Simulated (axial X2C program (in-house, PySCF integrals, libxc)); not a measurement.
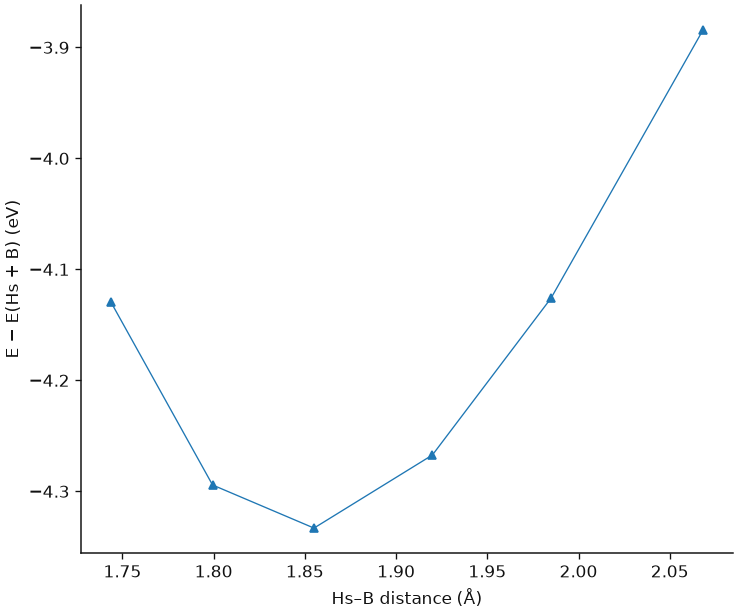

**Figure 1.** Energy at 6 bond lengths, for one set of occupations held fixed; the line joins the points. A polynomial of degree 4 through 6 points gives rₑ = 1.848 Å, ωₑ = 875.4 cm⁻¹, ωₑxₑ = 8.2 cm⁻¹ and Bₑ = 0.4667 cm⁻¹. The minimum lies 4.33 eV below Hs + B, each computed as one determinant at the same level.

**Run report: HsB, relativistic diatomic calculation**

HsB, single determinant with M_S = 3/2 and |Λ| = 0 (not the lowest found). Computed at this level: PBE0, spin-free X2C-1e, Hs dyall-v3z, B dyall-v3z (cores contracted) (axial X2C program (in-house, PySCF integrals, libxc)).

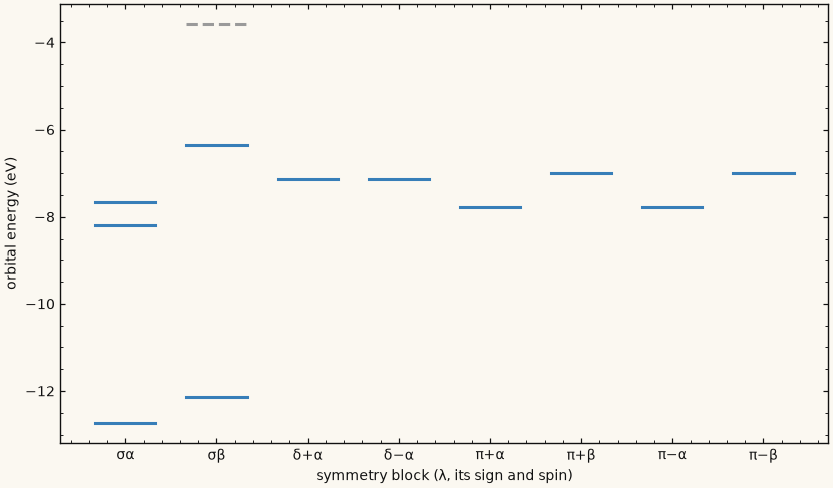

**Figure 2.** Orbital energies near the frontier at 1.85 Å, filled (solid) and empty (dashed); a label such as π−α means λ = −1 and α spin. The highest filled orbital (σβ; 42 % Hs s, 38 % Hs d) lies at −6.36 eV, the lowest empty one (σβ; 30 % B p, 26 % Hs p) at −3.57 eV.

Input and output of the run follow.

**The input**
```
{"zs": [108, 5], "q": 0, "bas": ["dyall-v3z", "dyall-v3z"], "levels": ["PBE0", "HF", "M06", "PBE"], "cc": false, "r0": 2.19, "npts": 10, "nst": 2, "ntry": 6}
```

The line is the task of a batch: nuclear charges, charge, bases, the levels to run, a first guess of the distance and further settings. This report covers PBE0 without spin-orbit coupling. The log is that of the reference distance 1.855 Å.

Launched within a batch (the task file carries these settings):
```bash
python <driver script> task.json out
```

**Output**
```
spin-free X2C-1e  PBE0
basis functions 245  fitting functions 1206  grid points 5078
iter        total energy     max residual
   1     -42640.371600155     2.76e+00
   2     -42640.406662860     2.05e-03
   3     -42640.406646305     1.71e-03
   4     -42640.406674992     7.99e-04
   5     -42640.406679051     4.72e-04
   6     -42640.406682737     9.55e-05
   7     -42640.406682855     1.22e-05
   8     -42640.406682871     9.99e-06
   9     -42640.406682881     3.59e-06
  10     -42640.406682884     1.23e-06
  11     -42640.406682884     2.32e-07
converged
one-electron -57777.16864832  Coulomb 15652.17074644  exact exchange -164.09499860  xc functional -505.35997857  nuclear repulsion 154.04619617
```

**The points of the curve**

```csv
R (Å),E (hartree),"dipole (D; origin at the first atom, positive when the second is positive)",highest filled (eV),lowest empty (eV)
1.744,−42640.399201,−1.57,−6.42,−3.40
1.799,−42640.405256,−1.41,−6.38,−3.48
1.855,−42640.406683,−1.26,−6.36,−3.57
1.920,−42640.404263,−1.13,−6.37,−3.66
1.985,−42640.399073,−1.12,−6.40,−3.73
2.068,−42640.390184,−1.27,−6.49,−3.74
```

**Key numbers**

| quantity | value |
| --- | --- |
| outcome | converged |
| bond length rₑ | 1.848 Å |
| ωₑ | 875.4 cm⁻¹ |
| energy at the minimum | −42640.40670 hartree |
| depth below the fragments | 4.33 eV |
| largest ⟨S²⟩ along the curve | 3.84 |
| hardware | 1 CPU thread, shared host |
| wall time | 11 s |

**Notes**

To bear in mind: 6 of the 10 points asked for were kept.
